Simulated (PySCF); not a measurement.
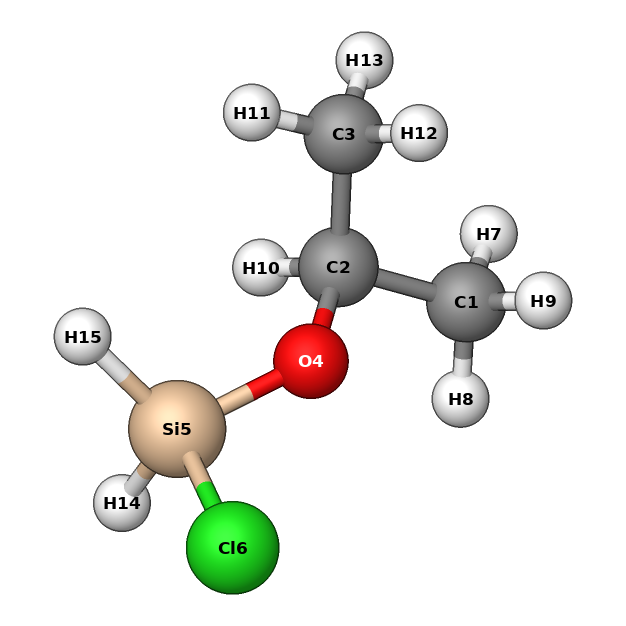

Every bond is drawn as one stick. Computed geometry: GFN2-xTB optimisation. No frequency run is at hand to confirm it as a minimum. Computed with PBE0/pcSseg-1 (PySCF 2.14.0).

List the Mayer bond orders of C1–C2, C1–H7, C1–H8, C1–H9, C2–C3, C2–O4, C2–H10, C3–H11, C3–H12, C3–H13, O4–Si5, Si5–Cl6, Si5–H14, Si5–H15.

| bond | Mayer order | length (Å) |
| --- | --- | --- |
| C1–C2 | 1.03 | 1.525 |
| C1–H7 | 0.96 | 1.086 |
| C1–H8 | 0.97 | 1.087 |
| C1–H9 | 0.96 | 1.087 |
| C2–C3 | 1.03 | 1.525 |
| C2–O4 | 0.84 | 1.408 |
| C2–H10 | 0.94 | 1.099 |
| C3–H11 | 0.96 | 1.087 |
| C3–H12 | 0.96 | 1.087 |
| C3–H13 | 0.96 | 1.086 |
| O4–Si5 | 1.02 | 1.609 |
| Si5–Cl6 | 1.02 | 1.995 |
| Si5–H14 | 0.90 | 1.461 |
| Si5–H15 | 0.90 | 1.462 |

The geometry is semi-empirical. Around Si such bond lengths and angles can be off by a tenth of an ångström or more and by several degrees, and values that hang on the shape move with them.

The PBE0/pcSseg-1 NMR shielding run behind this (15 atoms in its input) needed 23 s of wall time on one thread of Arm Neoverse V1, with a peak memory of 0.78 GiB. The host was shared with other jobs, which can slow a run.
